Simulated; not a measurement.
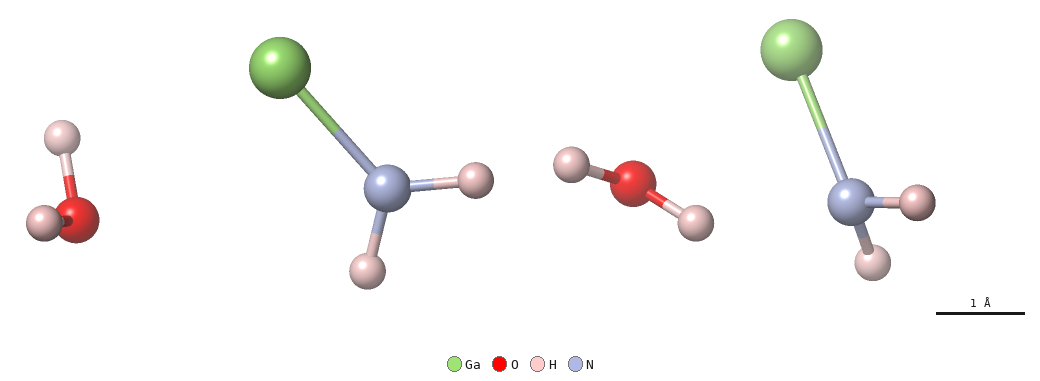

Two geometries of GaNH₄O, drawn at one scale. One is the start of a relaxation, the other its converged end. Style: ball-and-stick. Shown face on.

Method: RKS PBE0/def2-SVP. (no spin polarisation; force threshold 0.03 eV/Å; at most 50 steps)

**Which geometry has the lower energy?**

The right one is the relaxed one. The run was meant to prepare an end point of a later path (reaction) calculation, from a guessed geometry; whether the relaxed structure still is that end point isn't judged here. The largest move after the best rigid fit is that of an H atom, 1.56 Å. By element the largest moves are H 1.56 Å, Ga 0.77 Å, N 0.67 Å, O 0.60 Å. Near-neighbour distances that change, for instance: Ga–H 3.236 → 2.324 Å, Ga–O 2.984 → 2.371 Å, Ga–N 1.861 → 1.962 Å, H–O 0.965 → 0.996 Å. Among the angles between lasting bonds that change: Ga–N–H 125.0° → 118.0°, H–O–H 102.5° → 106.8°, H–N–H 109.9° → 106.4°. After 24 accepted moves (28 points after the start) the energy has fallen by 21.2 kJ/mol. The largest force component goes from 0.68 to 0.019 eV/Å. The line search rejected the trial steps at points 1, 6, 13, 19 of the run, counted from 0.

Limits of the set-up: the start holds two separate molecules, 2.8 Å apart at their closest, whose relative position is a soft coordinate and is computed without a dispersion correction.

Time and hardware: the PBE0/def2-SVP relaxation behind this (7 atoms in its input) took 1.7 min of wall time on one thread of Arm Neoverse V1, with a peak memory of 0.16 GiB. Command: `dft run input.yaml --threads 1 --pin off --max-ram 2048MiB --backend cpu --events-out ev --progress --plain --runs-dir out`. The host was shared with other jobs. The program was a development build.
